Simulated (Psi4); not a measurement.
# Property calculation of CH₃B

CH₃B, multiplicity 3, SMILES B[CH], computed with HF/heavy-aug-cc-pVTZ, UHF, dispersion D3(BJ) (Psi4 1.11).

The geometry comes from this level: GFN2-xTB.

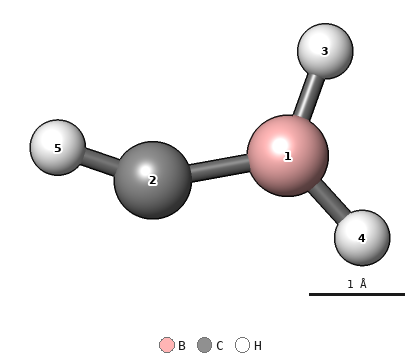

Figure 1. The structure as given in the input (ball-and-stick view, seen on its broad side; atoms are numbered from 1 in the order of the input).

## The input (calc.inp)
```
memory 1600 MB

molecule {
  0 3
  B     -0.66603397    -0.75853607    -0.13485086
  C      0.95911160     1.47313600    -0.26828442
  H     -0.58307500    -2.11318624     1.63805240
  H     -2.08742927    -1.27129435    -1.76003422
  H      2.37742664     2.66989956     0.52511710
  units bohr
  symmetry c1
  no_reorient
  no_com
}

set basis heavy-aug-cc-pVTZ
set reference uhf
set scf_type pk
set ints_tolerance 1e-08

e, wfn = energy('hf-d3bj2b', return_wfn=True)
oeprop(wfn, 'NO_OCCUPATIONS', 'MAYER_INDICES', 'MULLIKEN_CHARGES', 'MBIS_CHARGES')
```

Machine: 1 thread of AMD EPYC (Zen 5), 16 GiB of memory available, shared host.

Launched with:
```bash
psi4 -n 1 calc.inp calc.out
```

## Log
```
Psi4 1.11 release

   => Loading Basis Set <=

    Name: HEAVY-AUG-CC-PVTZ
    Role: ORBITAL
    Keyword: BASIS

   => HF-D3(BJ): Empirical Dispersion <=

        s6 =       1.000000
        s8 =       0.917100
        a1 =       0.338500
        a2 =       2.883000

         ---------------------------------------------------------
                                   SCF
                              UHF Reference
                        1 Threads,   1525 MiB Core
         ---------------------------------------------------------

  ==> Geometry <==

    Molecular point group: c1
    Full point group: C1

    Geometry (in Bohr), charge = 0, multiplicity = 3:

       Center              X                  Y                   Z               Mass
    ------------   -----------------  -----------------  -----------------  -----------------
         B           -0.666033970000    -0.758536070000    -0.134850860000    11.009305360000
         C            0.959111600000     1.473136000000    -0.268284420000    12.000000000000
         H           -0.583075000000    -2.113186240000     1.638052400000     1.007825032230
         H           -2.087429270000    -1.271294350000    -1.760034220000     1.007825032230
         H            2.377426640000     2.669899560000     0.525117100000     1.007825032230

  Running in c1 symmetry.

  Rotational constants: A =      6.74620  B =      0.85648  C =      0.76000 [cm^-1]
  Rotational constants: A = 202245.90517  B =  25676.74359  C =  22784.11739 [MHz]
  Nuclear repulsion =   22.748848452436320

  Charge       = 0
  Multiplicity = 3
  Electrons    = 14
  Nalpha       = 8
  Nbeta        = 6

  ==> Algorithm <==

  SCF Algorithm Type is PK.
  DIIS enabled.
  MOM disabled.
  Fractional occupation disabled.
  Guess Type is SAD.
  Energy threshold   = 1.00e-06
  Density threshold  = 1.00e-06
  Integral threshold = 1.00e-08

  ==> Primary Basis <==

  Basis Set: HEAVY-AUG-CC-PVTZ
    Blend: HEAVY-AUG-CC-PVTZ
    Number of shells: 46
    Number of basis functions: 134
    Number of Cartesian functions: 155
    Spherical Harmonics?: true
    Max angular momentum: 3

  ==> Integral Setup <==

  Using in-core PK algorithm.
   Calculation information:
      Number of atoms:                   5
      Number of AO shells:              46
      Number of primitives:             84
      Number of atomic orbitals:       155
      Number of basis functions:       134

      Integral cutoff                 1.00e-08
      Number of threads:                 1

  Performing in-core PK
  Using 81821070 doubles for integral storage.
  We computed 568997 shell quartets total.
  Whereas there are 584821 unique shell quartets.

  ==> DiskJK: Disk-Based J/K Matrices <==

    J tasked:                  Yes
    K tasked:                  Yes
    wK tasked:                  No
    Memory [MiB]:             1144
    Schwarz Cutoff:          1E-08

  Minimum eigenvalue in the overlap matrix is 2.4113783460E-04.
  Reciprocal condition number of the overlap matrix is 3.3841897088E-05.
    Using symmetric orthogonalization.

  ==> Pre-Iterations <==

  SCF Guess: Superposition of Atomic Densities via on-the-fly atomic UHF (no occupation information).

   -------------------------
    Irrep   Nso     Nmo
   -------------------------
     A        134     134
   -------------------------
    Total     134     134
   -------------------------

  ==> Iterations <==

                        Total Energy        Delta E     RMS |[F,P]|

   @UHF iter SAD:   -63.16068294951116   -6.31607e+01   0.00000e+00
   @UHF iter   1:   -64.16789282210763   -1.00721e+00   1.72364e-03 ADIIS/DIIS
   @UHF iter   2:   -64.21638654845171   -4.84937e-02   6.13208e-04 ADIIS/DIIS
   @UHF iter   3:   -64.22562068092087   -9.23413e-03   2.98598e-04 ADIIS/DIIS
   @UHF iter   4:   -64.22931953941553   -3.69886e-03   1.13070e-04 ADIIS/DIIS
   @UHF iter   5:   -64.22991390170927   -5.94362e-04   4.75579e-05 DIIS
   @UHF iter   6:   -64.23001406054048   -1.00159e-04   1.34874e-05 DIIS
   @UHF iter   7:   -64.23002230826347   -8.24772e-06   4.04964e-06 DIIS
   @UHF iter   8:   -64.23002280806701   -4.99804e-07   1.47645e-06 DIIS
   @UHF iter   9:   -64.23002288238608   -7.43191e-08   4.45567e-07 DIIS
  Energy and wave function converged.

  ==> Post-Iterations <==

   @Spin Contamination Metric:   1.712399906E-02
   @S^2 Expected:                2.000000000E+00
   @S^2 Observed:                2.017123999E+00
   @S   Expected:                1.000000000E+00
   @S   Observed:                1.000000000E+00

    Orbital Energies [Eh]
    ---------------------

    Alpha Occupied:

       1A    -11.262682     2A     -7.595567     3A     -0.972616
       4A     -0.702082     5A     -0.565621     6A     -0.533675
       7A     -0.430501     8A     -0.389344

    Alpha Virtual:

       9A      0.038818    10A      0.045412    11A      0.050226
      12A      0.053546    13A      0.102965    14A      0.106642
      15A      0.109672    16A      0.125314    17A      0.155239
      18A      0.158417    19A      0.182764    20A      0.208180
      21A      0.219505    22A      0.252429    23A      0.255293
      24A      0.295442    25A      0.311260    26A      0.330135
      27A      0.336961    28A      0.348124    29A      0.349448
      30A      0.368557    31A      0.399379    32A      0.438113
      33A      0.456276    34A      0.491027    35A      0.591269
      36A      0.615295    37A      0.624635    38A      0.637547
      39A      0.644327    40A      0.657579    41A      0.682303
      42A      0.704252    43A      0.707001    44A      0.727063
      45A      0.731903    46A      0.744522    47A      0.758590
      48A      0.796509    49A      0.895149    50A      0.897276
      51A      0.933508    52A      1.056483    53A      1.083059
      54A      1.121020    55A      1.143084    56A      1.147928
      57A      1.175367    58A      1.202694    59A      1.280856
      60A      1.334998    61A      1.401167    62A      1.403188
      63A      1.431998    64A      1.459248    65A      1.470387
      66A      1.475454    67A      1.499927    68A      1.503871
      69A      1.582972    70A      1.651478    71A      1.670149
      72A      1.697758    73A      1.779012    74A      1.863412
      75A      1.873977    76A      1.910736    77A      2.027399
      78A      2.160314    79A      2.257170    80A      2.271750
      81A      2.309721    82A      2.349598    83A      2.367210
      84A      2.421192    85A      2.452384    86A      2.517748
      87A      2.552305    88A      2.697205    89A      2.870617
      90A      2.878758    91A      3.073199    92A      3.082659
      93A      3.203031    94A      3.343632    95A      3.398381
      96A      3.449667    97A      3.462819    98A      3.502084
      99A      3.537445   100A      3.542340   101A      3.623487
     102A      3.648044   103A      3.673277   104A      3.769047
     105A      3.789474   106A      3.805704   107A      3.851527
     108A      3.903008   109A      4.050817   110A      4.065232
     111A      4.188715   112A      4.233921   113A      4.265596
     114A      4.331036   115A      4.424197   116A      4.463083
     117A      4.524776   118A      4.572734   119A      4.687771
     120A      4.756427   121A      4.770489   122A      4.833282
     123A      4.897314   124A      4.960647   125A      5.076710
     126A      5.321771   127A      5.422247   128A      5.426995
     129A      5.527011   130A      5.596313   131A      5.957608
     132A      6.334930   133A     11.303179   134A     12.717345

    Beta Occupied:

       1A    -11.223152     2A     -7.596775     3A     -0.812945
       4A     -0.672680     5A     -0.531642     6A     -0.490464

    Beta Virtual:

       7A      0.015226     8A      0.040146     9A      0.049769
      10A      0.053681    11A      0.063553    12A      0.081229
      13A      0.104789    14A      0.117270    15A      0.147831
      16A      0.161515    17A      0.168482    18A      0.186210
      19A      0.188427    20A      0.215899    21A      0.224259
      22A      0.268229    23A      0.284848    24A      0.311248
      25A      0.324217    26A      0.339104    27A      0.360677
      28A      0.367415    29A      0.370632    30A      0.387618
      31A      0.415295    32A      0.466846    33A      0.476645
      34A      0.504970    35A      0.613596    36A      0.633955
      37A      0.647190    38A      0.651705    39A      0.655947
      40A      0.696211    41A      0.707890    42A      0.720477
      43A      0.727746    44A      0.745706    45A      0.750506
      46A      0.766627    47A      0.772526    48A      0.813127
      49A      0.928568    50A      0.932160    51A      0.958311
      52A      1.105652    53A      1.116425    54A      1.151189
      55A      1.177566    56A      1.183127    57A      1.198394
      58A      1.233399    59A      1.304376    60A      1.351347
      61A      1.428653    62A      1.431610    63A      1.448706
      64A      1.466288    65A      1.491806    66A      1.499381
      67A      1.514894    68A      1.535275    69A      1.600864
      70A      1.665162    71A      1.689445    72A      1.710004
      73A      1.802791    74A      1.883135    75A      1.886348
      76A      1.915062    77A      2.049145    78A      2.168192
      79A      2.265910    80A      2.280475    81A      2.316753
      82A      2.358091    83A      2.386284    84A      2.445913
      85A      2.467060    86A      2.547661    87A      2.574451
      88A      2.730674    89A      2.883228    90A      2.885870
      91A      3.095916    92A      3.127803    93A      3.234988
      94A      3.402897    95A      3.438046    96A      3.486179
      97A      3.523757    98A      3.561017    99A      3.594023
     100A      3.595374   101A      3.663500   102A      3.679338
     103A      3.699249   104A      3.805706   105A      3.818356
     106A      3.832592   107A      3.867244   108A      3.913133
     109A      4.059988   110A      4.075785   111A      4.205032
     112A      4.243415   113A      4.285047   114A      4.339705
     115A      4.435907   116A      4.469795   117A      4.529503
     118A      4.576582   119A      4.696721   120A      4.763648
     121A      4.774235   122A      4.838622   123A      4.903512
     124A      4.968514   125A      5.080559   126A      5.326845
     127A      5.428807   128A      5.444301   129A      5.542043
     130A      5.603893   131A      5.967509   132A      6.344154
     133A     11.319909   134A     12.729728

    Final Occupation by Irrep:
              A
    DOCC [     6 ]
    SOCC [     2 ]
    NA   [     8 ]
    NB   [     6 ]

  @UHF Final Energy:   -64.23002288238608

   => Energetics <=

    Nuclear Repulsion Energy =             22.7488484524363201
    One-Electron Energy =                -130.1428914124718119
    Two-Electron Energy =                  43.1816022508887727
    Total Energy =                        -64.2300228823860806

  UHF NO Occupations:
  HONO-2 :    6  A 1.9933135
  HONO-1 :    7  A 1.0000000
  HONO-0 :    8  A 1.0000000
  LUNO+0 :    9  A 0.0066865
  LUNO+1 :   10  A 0.0010919
  LUNO+2 :   11  A 0.0007152
  LUNO+3 :   12  A 0.0000894

Computation Completed

Properties will be evaluated at   0.000000,   0.000000,   0.000000 [a0]

Properties computed using the SCF density matrix

 Multipole Moments:

 ------------------------------------------------------------------------------------
     Multipole            Electronic (a.u.)      Nuclear  (a.u.)        Total (a.u.)
 ------------------------------------------------------------------------------------

 L = 1.  Multiply by 2.5417464519 to convert [e a0] to [Debye]
 Dipole X            :         -1.8787555            2.1314221            0.2526667
 Dipole Y            :         -4.1110864            4.3315546            0.2204682
 Dipole Z            :          2.0130387           -1.8808255            0.1322132
 Magnitude           :                                                    0.3604539

 ------------------------------------------------------------------------------------

	total time  =          5 seconds =       0.08 minutes

Properties will be evaluated at   0.000000,   0.000000,   0.000000 [a0]
OEProp: No title given, name of density matrix used for the following properties is 'SCF alpha density'
  Mulliken Charges: (a.u.)
   Center  Symbol    Alpha    Beta     Spin     Total
       1     B     2.58391  2.51602  0.06788 -0.09993
       2     C     4.08972  2.21013  1.87959 -0.29985
       3     H     0.50536  0.43954  0.06583  0.05510
       4     H     0.48771  0.45300  0.03470  0.05929
       5     H     0.33330  0.38130 -0.04800  0.28540

   Total alpha =  8.00000, Total beta =  6.00000, Total charge = -0.00000

  ==> Computing MBIS Charges <==

  Electron Count from Grid (Expected Number): 14.00000 (14.00000)
  Difference: -0.00000

  MBIS Charges: (a.u.)
   Center  Symbol  Z      Pop.       Charge
      1       B    5    4.357318    0.642682
      2       C    6    6.409203   -0.409203
      3       H    1    1.218045   -0.218045
      4       H    1    1.209283   -0.209283
      5       H    1    0.806150    0.193850

  MBIS Dipoles: [e a0]
   Center  Symbol  Z        X           Y           Z
      1       B    5   -0.007611   -0.008127   -0.002359
      2       C    6    0.075903    0.123290   -0.029277
      3       H    1    0.009613   -0.066210    0.095509
      4       H    1   -0.073161   -0.022270   -0.088574
      5       H    1    0.043577    0.039702    0.020830

  MBIS Quadrupoles: [e a0^2]
   Center  Symbol  Z      XX        XY        XZ        YY        YZ        ZZ
      1       B    5   -3.1074   -0.2591   -0.1680   -3.2542    0.1374   -3.2347
      2       C    6   -5.0755   -0.2662   -0.0941   -5.1824    0.0276   -4.9943
      3       H    1   -0.9097   -0.0106   -0.0091   -0.9009   -0.0106   -0.8974
      4       H    1   -0.8717   -0.0022    0.0089   -0.8911    0.0152   -0.8800
      5       H    1   -0.4274    0.0059   -0.0008   -0.4271    0.0042   -0.4378

  MBIS Octupoles: [e a0^3]
   Center  Symbol  Z      XXX       XXY       XXZ       XYY       XYZ       XZZ       YYY       YYZ       YZZ       ZZZ
      1       B    5    0.0067    0.0008    0.0476   -0.0032    0.0185    0.0374   -0.0090   -0.0369    0.0589   -0.0078
      2       C    6    0.1194    0.0777   -0.0038    0.1522   -0.0437    0.0240    0.2541   -0.0366    0.0292    0.0710
      3       H    1    0.0270   -0.0053    0.0362   -0.0199    0.0147    0.0405   -0.0459    0.0334   -0.0110    0.0812
      4       H    1   -0.0373   -0.0254   -0.0242   -0.0324   -0.0054   -0.0264   -0.0088   -0.0359    0.0318   -0.0886
      5       H    1    0.0324    0.0129    0.0031    0.0137   -0.0013    0.0122    0.0374    0.0033    0.0085    0.0147

  MBIS Radial Moments:
   Center  Symbol  Z      [a0^2]      [a0^3]      [a0^4]
      1       B    5    9.596312   24.964004   78.952921
      2       C    6   15.252100   38.020235   114.323729
      3       H    1    2.708094    5.762961   14.747491
      4       H    1    2.642767    5.571111   14.119901
      5       H    1    1.292291    2.324675    5.019574

  MBIS Valence Widths: [a0]
   Center  Symbol  Z     Width
      1       B    5    0.548804
      2       C    6    0.521793
      3       H    1    0.433808
      4       H    1    0.430279
      5       H    1    0.369122

  MBIS Valence Charges: (a.u.)
   Center  Symbol  Z     Charge
      1       B    5   -2.672672
      2       C    6   -4.757860
      3       H    1   -1.218045
      4       H    1   -1.209283
      5       H    1   -0.806150

  Mayer Bond Indices:

  Total Bond Index:
  Irrep: 1 Size: 5 x 5

                 1                   2                   3                   4                   5

    1     0.00000000000000     1.13317208706101     0.97061538266998     0.97905429529248     0.01018778477193
    2     1.13317208706101     0.00000000000000    -0.00538475181652    -0.01475966509013     0.92076243221097
    3     0.97061538266998    -0.00538475181652     0.00000000000000    -0.01363598234392     0.00045173143260
    4     0.97905429529248    -0.01475966509013    -0.01363598234392     0.00000000000000     0.00183999517173
    5     0.01018778477193     0.92076243221097     0.00045173143260     0.00183999517173     0.00000000000000

  Alpha Contribution:
  Irrep: 1 Size: 5 x 5

                 1                   2                   3                   4                   5

    1     0.00000000000000     0.71271532898289     0.49442365654457     0.49432913024623     0.01384048186300
    2     0.71271532898289     0.00000000000000    -0.00878646714014    -0.01098758028260     0.45392603254308
    3     0.49442365654457    -0.00878646714014     0.00000000000000    -0.00731284098948     0.00006749929567
    4     0.49432913024623    -0.01098758028260    -0.00731284098948     0.00000000000000     0.00152288959532
    5     0.01384048186300     0.45392603254308     0.00006749929567     0.00152288959532     0.00000000000000

  Beta Contribution:
  Irrep: 1 Size: 5 x 5

                 1                   2                   3                   4                   5

    1     0.00000000000000     0.42045675807813     0.47619172612541     0.48472516504625    -0.00365269709107
    2     0.42045675807813     0.00000000000000     0.00340171532362    -0.00377208480753     0.46683639966788
    3     0.47619172612541     0.00340171532362     0.00000000000000    -0.00632314135445     0.00038423213693
    4     0.48472516504625    -0.00377208480753    -0.00632314135445     0.00000000000000     0.00031710557641
    5    -0.00365269709107     0.46683639966788     0.00038423213693     0.00031710557641     0.00000000000000

  Atomic Valences:

 #  #
 Irrep: 1
      1:    3.093029549795402
      2:    2.033790102365330
      3:    0.952046379942135
      4:    0.952498643030157
      5:    0.933241943587230

  Natural Orbital Occupations:

  Alpha Occupations:
  HONO-2 :    6  A    1.000
  HONO-1 :    7  A    1.000
  HONO-0 :    8  A    1.000
  LUNO+0 :    9  A    0.000
  LUNO+1 :   10  A    0.000
  LUNO+2 :   11  A    0.000
  LUNO+3 :   12  A    0.000

  Beta Occupations:
  HONO-2 :    4  A    1.000
  HONO-1 :    5  A    1.000
  HONO-0 :    6  A    1.000
  LUNO+0 :    7  A    0.000
  LUNO+1 :    8  A    0.000
  LUNO+2 :    9  A    0.000
  LUNO+3 :   10  A    0.000

  Total Occupations:
  HONO-2 :    4  A    2.000
  HONO-1 :    5  A    2.000
  HONO-0 :    6  A    2.000
  LUNO+0 :    7  A    1.000
  LUNO+1 :    8  A    1.000
  LUNO+2 :    9  A    0.000
  LUNO+3 :   10  A    0.000

    Psi4 run time: 0:00:05.97
```

## Key numbers

```json
{"quantity": "outcome", "value": "converged"}
{"quantity": "total energy", "value": "−64.230023 hartree"}
{"quantity": "dispersion energy", "value": "−0.017582 hartree"}
{"quantity": "basis functions", "value": "134"}
{"quantity": "⟨S²⟩", "value": "2.017"}
{"quantity": "dipole moment", "value": "0.92 D"}
{"quantity": "wall time", "value": "6.6 s"}
{"quantity": "peak memory", "value": "0.83 GiB"}
```

## Notes

Settings chosen away from the usual ones: ints_tolerance set to 1e-08.
